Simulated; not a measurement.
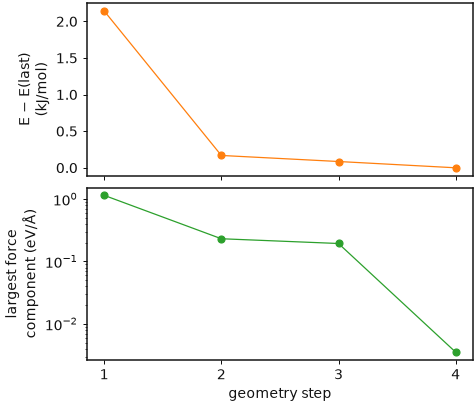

History of a geometry optimisation.

The run: NH3, by RKS PBE0-D4/def2-TZVP.

Question: How did it end, and what did it gain?

Answer: The optimisation met its thresholds at geometry 4, counting the start as the first. The energy fell by about 2.1 kJ/mol from the first step to the last. The largest force on an atom goes from about 1.1 eV/Å at the start to 4 × 10⁻³ eV/Å at the end.

The PBE0-D4/def2-TZVP relaxation behind this (4 atoms in its input) needed 0.75 s of wall time on 4 threads of Intel Xeon Platinum 8488C. The host was shared with other jobs. The program was a development build.
